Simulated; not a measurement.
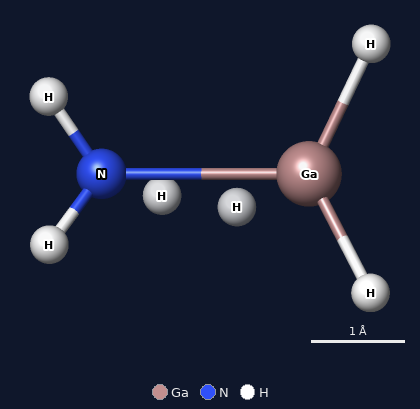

Figure 1. The structure as given in the input (ball-and-stick view, seen on its broad side). Sticks mark near contacts.

Geometry relaxation, with input and output: GaNH₆

GaNH₆, computed with RKS r2SCAN-D4/def2-SVP.

The input holds or restrains some coordinates. It belongs to a series of runs on one base structure; here: pulled along the bonds that form and break, towards end A.

### Input file
```yaml
crystal:
  periodic: [false, false, false]
  atoms:
    - { symbol: Ga, position_ang: [-0.9704, 0.3818, -0.4975] }
    - { symbol: "N", position_ang: [1.1333, -0.0531, 0.1758] }
    - { symbol: H, position_ang: [-1.4283, -0.2903, -1.8346] }
    - { symbol: H, position_ang: [-1.5881, 1.7176, 0.03] }
    - { symbol: H, position_ang: [0.1586, -0.739, 0.8043] }
    - { symbol: H, position_ang: [-0.7802, -0.9926, 0.9684] }
    - { symbol: H, position_ang: [1.7789, -0.6094, -0.3777] }
    - { symbol: H, position_ang: [1.6961, 0.5851, 0.7314] }
basis:
  gaussian: { orbitals: def2-SVP }
hamiltonian:
  xc: r2scan
  dispersion: d4
relax:
  f_tol: 0.15
  max_steps: 25
  restrain:
    - { distance: [0, 5], at: 2.83, k: 30.0 }
    - { distance: [4, 1], at: 2.32, k: 30.0 }
    - { distance: [0, 1], at: 1.93, k: 30.0 }
    - { distance: [4, 5], at: 0.62, k: 30.0 }
output:
  orbitals: {}
```

Run on 2 threads of Arm Neoverse V1, 24 GiB of memory available, shared host.

Launched with:
```bash
dft run input.yaml --threads 2 --pin off --max-ram 3072MiB --backend cpu --events-out ev --progress --plain --runs-dir out
```

### The program's output
```
The last accepted step is kept in [file] (removed where the run ends without a failure and the disk answers)
Engine: dft, aarch64-unknown-linux-gnu
Functional definition: r2SCAN
  parameter k0 = 0.174
  parameter k1 = 0.065
  parameter a1 = 4.9479
  exchange = r2scan_x(k0 = k0, k1 = k1, a1 = a1)
  correlation = r2scan_c
875 factors; their error is unknown
mean field evaluation 1: about -53947.9485 eV, gradient 6.0e1 eV
mean field evaluation 2: about -53908.0977 eV, gradient 1.3e2 eV
mean field evaluation 4: about -53954.7566 eV, gradient 7.9e0 eV
mean field evaluation 8: about -53954.8747 eV, gradient 1.8e-1 eV
mean field evaluation 16: about -53954.8748 eV, gradient 1.1e-5 eV
mean field -53954.87475315 eV, -1982.8050752506 hartree, gradient 1.1e-5 eV, S^2 0.000000; 0 other end points of the search recorded, 0 dependent functions left out
the calculation of the forces begins
reference -53954.87476410 eV, -1982.8050756530 hartree; 22, 22 occupied and 54, 54 virtual orbitals, 875 factors
relax step   1: F+E_penalty+E_count = -53954.90236888 eV  Δ(F+E_penalty+E_count) = +0.000e0 eV  max|allowed force component| = 1.595e0 eV/Å  E_restraint = 27.62828323 eV  max|allowed force component, restraints' pulls added| = 3.032e1 eV/Å  Δτ_max = 0.0000 Å  (26 SCF iters, accepted)
  distance Ga 0 - H 5 = 2.0184 Å
  distance H 4 - N 1 = 1.3474 Å
  distance Ga 0 - N 1 = 2.2512 Å
  distance H 4 - H 5 = 0.9862 Å
these checks for a lower state are left out or cut short: starts, cluster_reference, orbital_swaps, neighbouring_geometries, increment
875 factors; their error is unknown
mean field -53954.65269904 eV, -1982.7969149127 hartree, gradient 9.5e-6 eV, S^2 0.000000; 0 other end points of the search recorded, 0 dependent functions left out
[... from here on the field's lines of each further geometry are left out, up to the last ...]
relax step   2: F+E_penalty+E_count = -53954.67788028 eV  Δ(F+E_penalty+E_count) = +2.245e-1 eV  max|allowed force component| = 2.599e0 eV/Å  E_restraint = 12.61885606 eV  max|allowed force component, restraints' pulls added| = 1.887e1 eV/Å  Δτ_max = 0.1937 Å  (33 SCF iters, accepted)
relax step   3: F+E_penalty+E_count = -53954.96420746 eV  Δ(F+E_penalty+E_count) = -2.863e-1 eV  max|allowed force component| = 3.500e0 eV/Å  E_restraint = 3.52009875 eV  max|allowed force component, restraints' pulls added| = 7.532e0 eV/Å  Δτ_max = 0.1947 Å  (32 SCF iters, accepted)
relax step   4: F+E_penalty+E_count = -53955.46125409 eV  Δ(F+E_penalty+E_count) = -4.970e-1 eV  max|allowed force component| = 3.942e0 eV/Å  E_restraint = 0.06536144 eV  max|allowed force component, restraints' pulls added| = 2.671e0 eV/Å  Δτ_max = 0.1906 Å  (33 SCF iters, accepted)
relax step   5: F+E_penalty+E_count = -53955.65723828 eV  Δ(F+E_penalty+E_count) = -1.960e-1 eV  max|allowed force component| = 3.953e0 eV/Å  E_restraint = 0.19821276 eV  max|allowed force component, restraints' pulls added| = 2.743e0 eV/Å  Δτ_max = 0.2000 Å  (29 SCF iters, accepted)
relax step   6: F+E_penalty+E_count = -53955.89001728 eV  Δ(F+E_penalty+E_count) = -2.328e-1 eV  max|allowed force component| = 1.650e0 eV/Å  E_restraint = 0.28979824 eV  max|allowed force component, restraints' pulls added| = 3.281e0 eV/Å  Δτ_max = 0.1959 Å  (27 SCF iters, accepted)
relax step   7: F+E_penalty+E_count = -53955.86024346 eV  Δ(F+E_penalty+E_count) = +2.977e-2 eV  max|allowed force component| = 2.260e0 eV/Å  E_restraint = 0.13159049 eV  max|allowed force component, restraints' pulls added| = 3.942e-1 eV/Å  Δτ_max = 0.0908 Å  (27 SCF iters, accepted)
relax step   8: F+E_penalty+E_count = -53955.87155010 eV  Δ(F+E_penalty+E_count) = -1.131e-2 eV  max|allowed force component| = 2.251e0 eV/Å  E_restraint = 0.13346884 eV  max|allowed force component, restraints' pulls added| = 5.597e-1 eV/Å  Δτ_max = 0.0601 Å  (27 SCF iters, accepted)
relax step   9: F+E_penalty+E_count = -53955.88657552 eV  Δ(F+E_penalty+E_count) = -1.503e-2 eV  max|allowed force component| = 2.268e0 eV/Å  E_restraint = 0.13605582 eV  max|allowed force component, restraints' pulls added| = 5.126e-1 eV/Å  Δτ_max = 0.0598 Å  (26 SCF iters, accepted)
the calculation of the forces begins
reference -53955.87956041 eV, -1982.8420012365 hartree; 22, 22 occupied and 54, 54 virtual orbitals, 875 factors
relax step  10: F+E_penalty+E_count = -53955.90494827 eV  Δ(F+E_penalty+E_count) = -1.837e-2 eV  max|allowed force component| = 2.201e0 eV/Å  E_restraint = 0.14118461 eV  max|allowed force component, restraints' pulls added| = 5.374e-2 eV/Å  Δτ_max = 0.0478 Å  (27 SCF iters, accepted)
  distance Ga 0 - H 5 = 2.8313 Å
  distance H 4 - N 1 = 2.3299 Å
  distance Ga 0 - N 1 = 1.8849 Å
  distance H 4 - H 5 = 0.7053 Å
875 factors; their error is unknown
mean field evaluation 96: about -53955.8795 eV, gradient 4.8e-3 eV
```

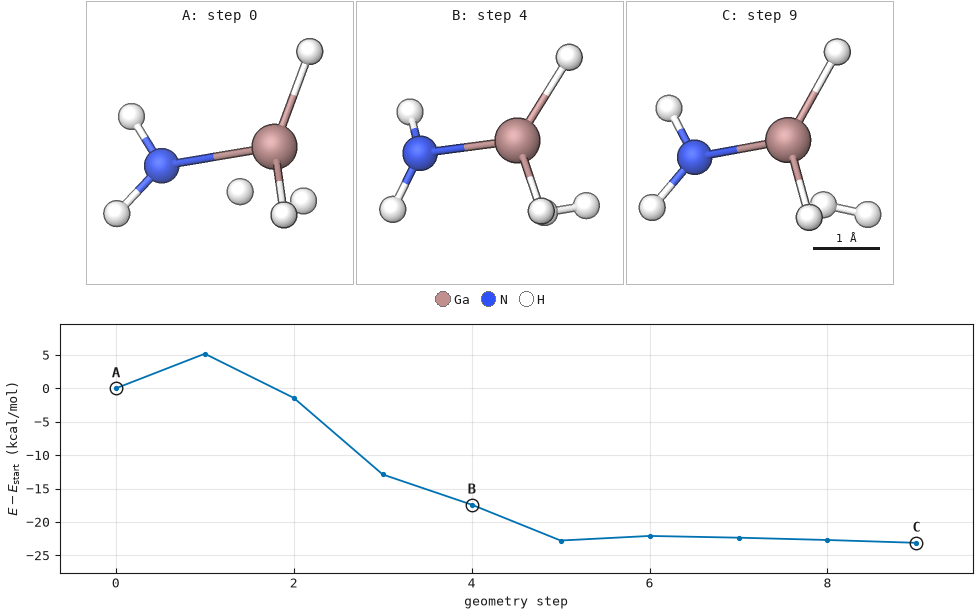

Figure 2. Frames of the restrained relaxation (ball-and-stick view, seen at a tilt) above the curves, on which the letters mark them (the first geometry is step 0 here and step 1 in the log).

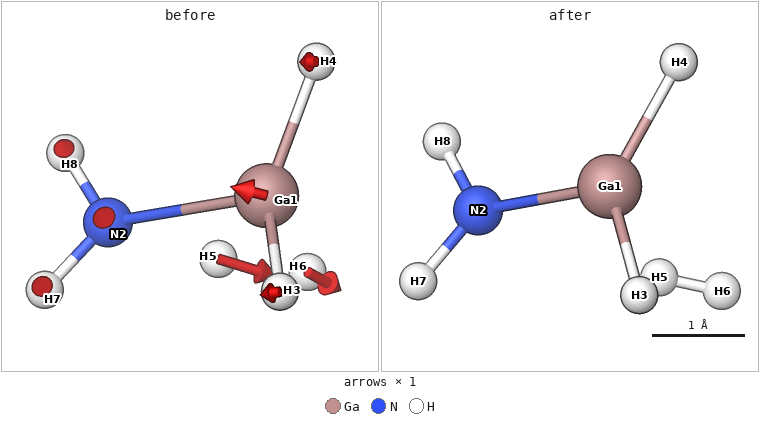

Figure 3. Before (left) and after (right) the restrained relaxation, at one scale (ball-and-stick view, seen at a tilt). The red arrows give the displacements, at true length. After 9 geometry steps the energy has fallen by 23.1 kcal/mol. The largest force component goes from 1.6 to 2.2 eV/Å. H5 moves most after the best rigid fit: 0.73 Å. Largest moves by element: H 0.73 Å, Ga 0.43 Å, N 0.35 Å. Among the contacts that change: Ga1–N2 2.251 → 1.885 Å, H5–H6 0.986 → 0.705 Å, Ga1–H3 1.565 → 1.556 Å, Ga1–H4 1.563 → 1.555 Å. New bonds form: H5–H6 (0.99 → 0.71 Å). Among the angles that change: H3–Ga1–H4 122.7° → 127.7°, H7–N2–H8 106.8° → 111.3°. (Atoms are counted from 1 in the order of the input.)

```
mean field -53955.87954937 eV, -1982.8420008306 hartree, gradient 1.6e-5 eV, S^2 0.000000; 1 other end points of the search recorded, 0 dependent functions left out
the calculation of the forces begins
reference -53955.87956041 eV, -1982.8420012365 hartree; 22, 22 occupied and 54, 54 virtual orbitals, 875 factors
Total energy: -53955.90495931 eV, -1982.8429346289 hartree
Atom 0 at    -0.633207     0.557920    -0.654292 Å, force     1.214876    -0.218779     0.337449 eV/Å
Atom 1 at     1.129084     0.184852    -0.099199 Å, force    -1.067032     0.422463    -0.555535 eV/Å
Atom 2 at    -1.192463    -0.334500    -1.799070 Å, force     0.015706    -0.004464     0.006090 eV/Å
Atom 3 at    -1.373431     1.685768     0.119724 Å, force     0.017434    -0.002017     0.007004 eV/Å
Atom 4 at    -0.363205    -1.099525     1.146528 Å, force     1.998705     0.813429    -0.707455 eV/Å
Atom 5 at    -0.966273    -1.373029     1.389428 Å, force    -2.201406    -1.022554     0.911851 eV/Å
Atom 6 at     1.752844    -0.415835    -0.628887 Å, force     0.008761     0.004131    -0.000571 eV/Å
Atom 7 at     1.646551     0.794449     0.525868 Å, force     0.012955     0.007790     0.001168 eV/Å
Dipole moment:     0.216973     0.031158    -0.012468 e Å
```

### Trajectory as extended XYZ (Å, eV, eV/Å), 10 frames, from step=1 to step=10
```
8
Properties=species:S:1:pos:R:3:forces:R:3 step=1 energy=-53954.90237
Ga   -0.9704    0.3818   -0.4975    1.1399  -0.9147   1.0661
N     1.1333   -0.0531    0.1758   -1.5947  -0.1131  -0.1106
H    -1.4283   -0.2903   -1.8346    0.2719  -0.1054   0.0967
H    -1.5881    1.7176    0.0300    0.2416  -0.0629   0.1546
H     0.1586   -0.7390    0.8043    1.2482   0.6565  -0.5251
H    -0.7802   -0.9926    0.9684   -1.2330   0.3616  -0.4978
H     1.7789   -0.6094   -0.3777   -0.0064  -0.1452  -0.3108
H     1.6961    0.5851    0.7314   -0.0675   0.3231   0.1268
8
Properties=species:S:1:pos:R:3:forces:R:3 step=2 energy=-53954.67788
Ga   -0.8944    0.4721   -0.5855    2.5992  -0.5583   0.8066
N     1.1478    0.0412    0.0764   -1.5555   0.3925  -0.6636
H    -1.4252   -0.2913   -1.8366    0.1910  -0.1911   0.1323
H    -1.5857    1.7204    0.0316    0.1382  -0.0607   0.2414
H     0.0048   -0.8273    0.8823    0.3827   0.2597  -0.2218
H    -0.7329   -1.0978    1.0844   -1.3255  -0.3590   0.2412
H     1.7843   -0.6089   -0.3836   -0.2029   0.1280  -0.3742
H     1.7011    0.5918    0.7311   -0.2271   0.3890  -0.1618
8
Properties=species:S:1:pos:R:3:forces:R:3 step=3 energy=-53954.96421
Ga   -0.7869    0.5511   -0.6588    2.6957  -0.4463   0.6993
N     1.1690    0.1575   -0.0464   -1.1551   0.5445  -0.8336
H    -1.4216   -0.2939   -1.8314    0.3791   0.0061   0.2548
H    -1.5829    1.7166    0.0352    0.3396  -0.1636   0.0726
H    -0.1184   -0.9370    0.9856    2.7524   1.0981  -0.8385
H    -0.7328   -1.1877    1.1796   -3.4999  -1.6399   1.3355
H     1.7784   -0.6050   -0.3900   -0.7647   0.4879  -0.1671
H     1.6951    0.5984    0.7264   -0.7471   0.1130  -0.5230
8
Properties=species:S:1:pos:R:3:forces:R:3 step=4 energy=-53955.46125
Ga   -0.6425    0.6255   -0.7253    0.9008  -0.4878   0.6457
N     1.1697    0.2857   -0.1875    0.3576  -0.4183   0.4069
H    -1.3810   -0.2816   -1.8100    0.5602   0.2111   0.1745
H    -1.5438    1.7019    0.0297    0.5653  -0.1272  -0.1493
H    -0.1825   -1.0503    1.0991    3.6262   1.5200  -1.1846
H    -0.7715   -1.3015    1.2962   -3.9420  -1.8255   1.4775
H     1.7184   -0.5846   -0.4026   -1.0462   0.9809  -0.2938
H     1.6332    0.6048    0.7005   -1.0219   0.1468  -1.0769
8
Properties=species:S:1:pos:R:3:forces:R:3 step=5 energy=-53955.65724
Ga   -0.6174    0.5611   -0.6708    1.6499  -0.1428   0.4213
N     1.1681    0.2677   -0.1660   -3.9532   1.3414  -2.2956
H    -1.2321   -0.2285   -1.7973   -0.1320  -0.5778  -0.6493
H    -1.4070    1.6330    0.0338   -0.2883   0.6612   0.5237
H    -0.2741   -1.1624    0.9836    1.0964   0.1526  -0.8774
H    -0.7822   -1.2481    1.4887   -1.3492  -0.4155   1.1984
H     1.6309   -0.5078   -0.4961    1.6335  -2.1399  -0.7772
H     1.5137    0.6850    0.6241    1.3428   1.1208   2.4560
8
Properties=species:S:1:pos:R:3:forces:R:3 step=6 energy=-53955.89002
Ga   -0.6265    0.5907   -0.6960    1.0472  -0.2419   0.4339
N     1.1725    0.2820   -0.1920   -1.6501   0.5052  -0.8150
H    -1.2968   -0.2652   -1.8156    0.2585  -0.0604  -0.0474
H    -1.4653    1.6796    0.0456    0.2362   0.0700   0.0578
H    -0.1949   -1.0545    1.1267    0.1607   0.0533  -0.0467
H    -0.8494   -1.3479    1.3594   -0.4089  -0.2837   0.2641
H     1.6794   -0.5375   -0.4730    0.2153  -0.4420  -0.3325
H     1.5810    0.6529    0.6451    0.1412   0.3995   0.4859
8
Properties=species:S:1:pos:R:3:forces:R:3 step=7 energy=-53955.86024
Ga   -0.6352    0.5613   -0.6672    1.1728  -0.0991   0.2309
N     1.1587    0.2579   -0.1773   -1.1815   0.3640  -0.4684
H    -1.2590   -0.2711   -1.8189    0.1255  -0.1396  -0.0705
H    -1.4295    1.6821    0.0567    0.1056   0.0741   0.1415
H    -0.2843   -1.0468    1.1126    2.0491   1.0542  -0.9430
H    -0.8411   -1.3626    1.3971   -2.2604  -1.3060   1.1897
H     1.7105   -0.5150   -0.5436   -0.0270   0.1614   0.1041
H     1.5798    0.6942    0.6407    0.0158  -0.1091  -0.1843
8
Properties=species:S:1:pos:R:3:forces:R:3 step=8 energy=-53955.87155
Ga   -0.6328    0.5546   -0.6575    1.2166  -0.1109   0.2410
N     1.1516    0.2310   -0.1489   -1.6693   0.4366  -0.7146
H    -1.2405   -0.2832   -1.8134    0.1002  -0.1321  -0.0558
H    -1.4185    1.6770    0.0717    0.0828   0.0642   0.1341
H    -0.3200   -1.0585    1.1184    2.0468   1.0087  -0.9144
H    -0.8813   -1.3682    1.4027   -2.2508  -1.2515   1.1534
H     1.7312   -0.4762   -0.5710    0.2307  -0.1921  -0.1071
H     1.6103    0.7236    0.5980    0.2429   0.1772   0.2635
8
Properties=species:S:1:pos:R:3:forces:R:3 step=9 energy=-53955.88658
Ga   -0.6297    0.5523   -0.6528    1.2034  -0.1436   0.2705
N     1.1421    0.2021   -0.1194   -1.6422   0.3978  -0.6766
H    -1.2192   -0.3010   -1.8086    0.0682  -0.0925  -0.0277
H    -1.3998    1.6770    0.0918    0.0591   0.0353   0.0920
H    -0.3466   -1.0792    1.1341    2.0663   0.9299  -0.8370
H    -0.9263   -1.3718    1.4017   -2.2681  -1.1557   1.0588
H     1.7472   -0.4403   -0.6034    0.2529  -0.2061  -0.1574
H     1.6322    0.7608    0.5567    0.2605   0.2349   0.2775
8
Properties=species:S:1:pos:R:3:forces:R:3 step=10 energy=-53955.90495
Ga   -0.6332    0.5579   -0.6543    1.2149  -0.2188   0.3374
N     1.1291    0.1849   -0.0992   -1.0670   0.4225  -0.5555
H    -1.1925   -0.3345   -1.7991    0.0157  -0.0045   0.0061
H    -1.3734    1.6858    0.1197    0.0174  -0.0020   0.0070
H    -0.3632   -1.0995    1.1465    1.9987   0.8134  -0.7075
H    -0.9663   -1.3730    1.3894   -2.2014  -1.0226   0.9119
H     1.7528   -0.4158   -0.6289    0.0088   0.0041  -0.0006
H     1.6466    0.7944    0.5259    0.0130   0.0078   0.0012
```

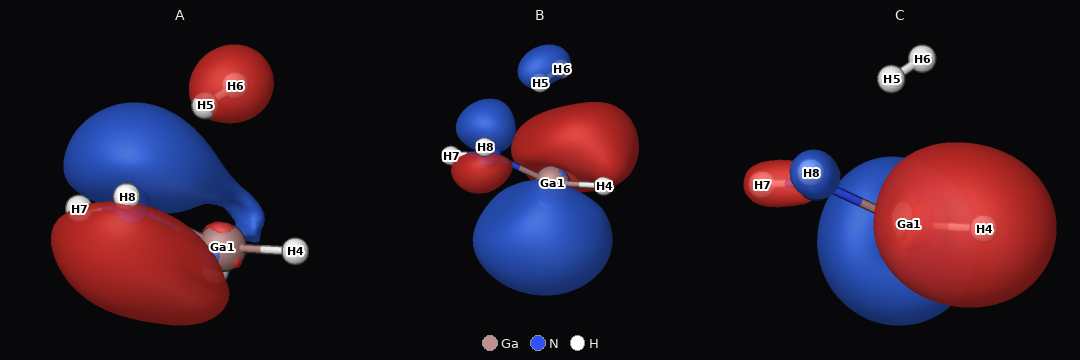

Figure 4. Three frontier orbitals at ±0.08 Å⁻³ᐟ² (red and blue are the two phases). C is the HOMO−1 (−7.56 eV). By Hirshfeld shares it lies mainly on Ga1 (40 %), H3 (30 %) and H4 (30 %). A is the HOMO (−5.85 eV). B is the LUMO (−1.11 eV). Its weight (Hirshfeld) is mainly on Ga1 (70 %) and N2 (10 %). The HOMO–LUMO gap is 4.74 eV between the orbital energies.

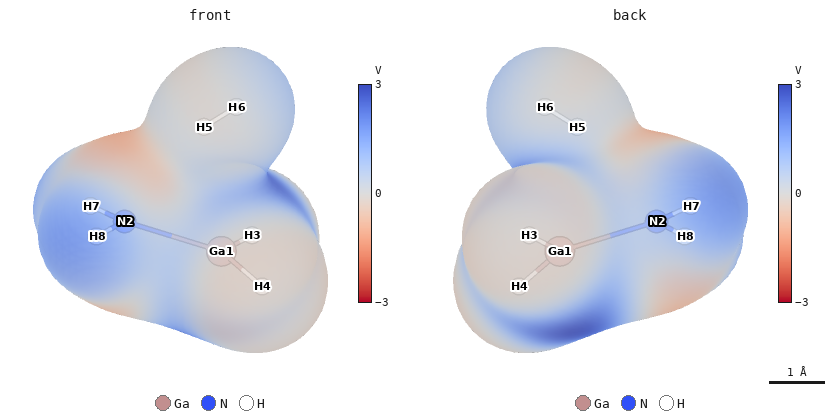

Figure 5. The molecular electrostatic potential painted on the density surface at 0.004 e/bohr³, seen at a tilt and from behind; red is negative and blue positive. A positive charge is drawn to the negative regions and a negative charge to the positive ones.

### Results in brief

```tsv
quantity	value
outcome	converged under the restraints of the input
total energy	−53955.9050 eV
mean-field energy	−53955.8796 eV
largest force (length of the vector) at the end, held atoms and coordinates included	2.593 eV/Å
wall time	20 s (CPU time 38 s)
peak memory	0.15 GiB
```
